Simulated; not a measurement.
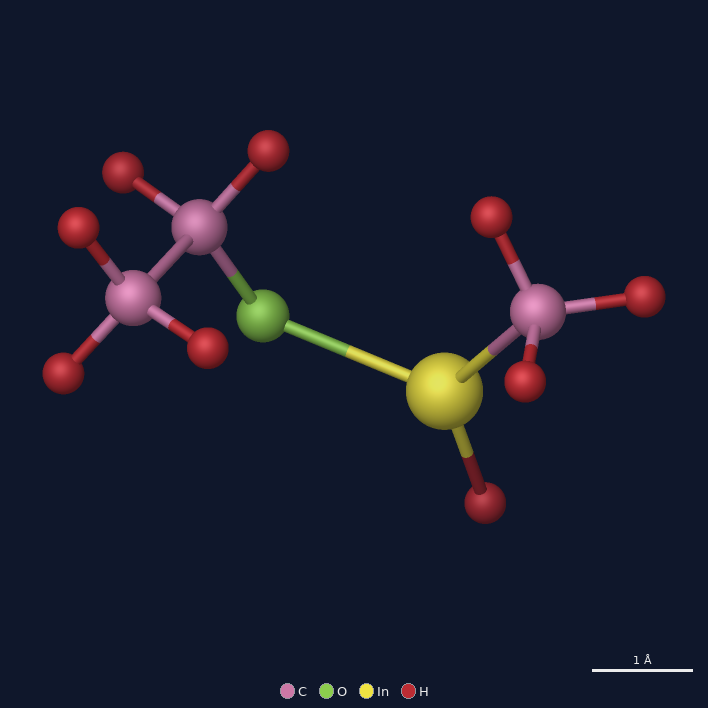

The structure as it stands in the input.

Input:

```yaml
crystal:
  periodic: [false, false, false]
  atoms:
    - {symbol: C, position_ang: [0.437912, 1.587112, -1.046253]}
    - {symbol: C, position_ang: [-0.698293, 0.596886, -1.214491]}
    - {symbol: O, position_ang: [-1.483605, 0.487984, -0.063326]}
    - {symbol: In, position_ang: [-0.964301, -0.638516, 1.505756]}
    - {symbol: C, position_ang: [0.825561, -1.771918, 1.195212]}
    - {symbol: H, position_ang: [0.048035, 2.562541, -0.746607]}
    - {symbol: H, position_ang: [0.999691, 1.707874, -1.977190]}
    - {symbol: H, position_ang: [1.137198, 1.248388, -0.274091]}
    - {symbol: H, position_ang: [-1.346260, 0.929349, -2.037559]}
    - {symbol: H, position_ang: [-0.282114, -0.375455, -1.527943]}
    - {symbol: H, position_ang: [-2.107583, -0.447794, 2.759944]}
    - {symbol: H, position_ang: [1.022381, -1.866807, 0.126999]}
    - {symbol: H, position_ang: [0.743562, -2.764137, 1.639473]}
    - {symbol: H, position_ang: [1.667825, -1.255518, 1.660086]}
basis:
  gaussian: {orbitals: def2-SVP}
hamiltonian: {xc: {name: revPBE}, dispersion: d4}
md: {timestep: 2 fs, n_steps: 50, ensemble: nvt_langevin, temperature: 700, initial_velocities: maxwell_boltzmann, friction: 0.01, seed: 141}
```

Command:

```sh
dft run in.yaml --threads 2 --pin off --events-out ev --progress --plain --max-ram 22528MiB --backend cpu
```

What the program printed (its end):

```
mean field -10472.72770506 eV, -384.8656444912 hartree, gradient 2.1e-5 eV, S^2 0.000000; 1 other end points of the search recorded, 0 dependent functions left out
the calculation of the forces begins
reference -10472.72776523 eV, -384.8656467022 hartree; 28, 28 occupied and 99, 99 virtual orbitals, 1455 factors
md step    50: t =   100.00 fs  T =   669.0 K  F+E_penalty+E_count = -10473.51164291 eV  E_kin = 1.210737 eV  (32 SCF iters, 9 dispersion substeps)
Total energy: -10473.51170307 eV, -384.8944558867 hartree
Atom 0 at     0.383823     0.892512    -1.476707 Å, force    -1.138389    -0.536469     0.780687 eV/Å
Atom 1 at    -1.217955     0.931000    -1.237249 Å, force     1.141827     0.490532    -1.899660 eV/Å
Atom 2 at    -1.640360     0.792720     0.051595 Å, force    -0.011518    -1.438360     1.691464 eV/Å
Atom 3 at    -0.886509    -0.585253     1.517382 Å, force    -0.908410     1.541843     0.443175 eV/Å
Atom 4 at     0.741551    -1.988822     0.993017 Å, force    -0.467150     2.970571    -3.671037 eV/Å
Atom 5 at     0.846991     1.373341    -0.560603 Å, force    -0.182993    -0.490330    -0.462806 eV/Å
Atom 6 at     0.682585     1.555496    -2.327714 Å, force    -0.098042    -0.597186    -0.021594 eV/Å
Atom 7 at     0.707979    -0.195582    -1.583558 Å, force     0.163915     1.079968    -0.036456 eV/Å
Atom 8 at    -1.465759     1.981852    -1.479329 Å, force    -0.314583     0.323170    -0.551594 eV/Å
Atom 9 at    -1.766291     0.273815    -2.052624 Å, force     0.735665     0.585731     1.134100 eV/Å
Atom 10 at    -1.664303     0.161604     3.167668 Å, force     0.528268    -0.679947    -1.188928 eV/Å
Atom 11 at     0.550666    -2.223951    -0.170831 Å, force     1.181489     1.293620     1.855613 eV/Å
Atom 12 at     0.342492    -2.868391     1.314083 Å, force    -0.366632    -3.298017     2.458505 eV/Å
Atom 13 at     1.622603    -1.402171     1.386074 Å, force    -0.263447    -1.245123    -0.531469 eV/Å
Dipole moment:     0.344819    -0.497508     0.050298 e Å
```

Self-consistency was reached.

Timing: the run behind this (14 atoms in its input) took 1.7 min of wall time on 2 threads of AMD EPYC 7R13. The host was shared, and the program was a development build.
